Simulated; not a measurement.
System: GeCl2 monolayer (1T).

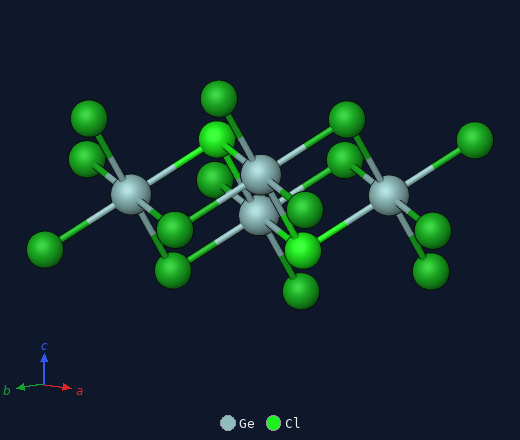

The structure (germanium teal, chlorine green). Some periodic images of atoms are drawn too.

The cell holds 3 atoms: 1 Ge and 2 Cl. Its edges and angles: a = 3.790 Å, b = 3.790 Å, c = 29.200 Å, α = 90.0°, β = 90.0°, γ = 120.0°. Vacuum lies along c.

```xyz
3
Lattice="3.7905 0.0000 0.0000 -1.8952 3.2826 0.0000 0.0000 0.0000 29.2000" Properties=species:S:1:pos:R:3
Ge    0.0000    0.0000   10.0000
Cl    0.0000    2.1884   11.4675
Cl    1.8952    1.0942    8.5325
```

Method: DFT LDA, scalar-relativistic, plane waves, PAW. Settings: cutoff 420 eV, 9×9×1 k-mesh, fixed occupations. Values taken over the cell's volume include its vacuum. Dielectric tensors refer to the cell with its vacuum. The starting cell was built on a prototype and not taken from a measurement.

What does the calculation give for the Born charge (rows field, columns displacement)?

Neutrality makes the Born charges add up to zero. The most electronegative element, Cl, alone carries negative charge. Symmetry leaves 2 kinds of site among the 3 atoms, and equivalent atoms share their principal values. Mean Born charge (rows field, columns displacement): Ge1 2.96, Cl2 -1.48 e.

Born charge (rows field, columns displacement) (e), principal values of the symmetric part by kind of site:

```tsv
atom	atoms with these values	low	middle	high	mean
Ge1	1	0.44	4.23	4.23	2.96
Cl2	2	-2.11	-2.11	-0.22	-1.48
```

In full for Ge1:

```
4.23 0.00 0.00
0.00 4.23 0.00
0.00 0.00 0.44
```

The run (DFPT phonons and Raman tensors, LDA, GeCl2, 3 atoms, k-mesh 9×9×1, cutoff 420 eV) took 4.7 min on 8 threads of Arm Neoverse V2, shared host.

[Logs are printed without paths, hosts, clocks, repeated set-up lines and the standing remarks that a program may print on its own settings, such as how far it seeks lower states.]

[Hosts, paths, dates, database ids (printed as entryN), source tags and the programs' standing remarks are cut or masked in the printed files.]
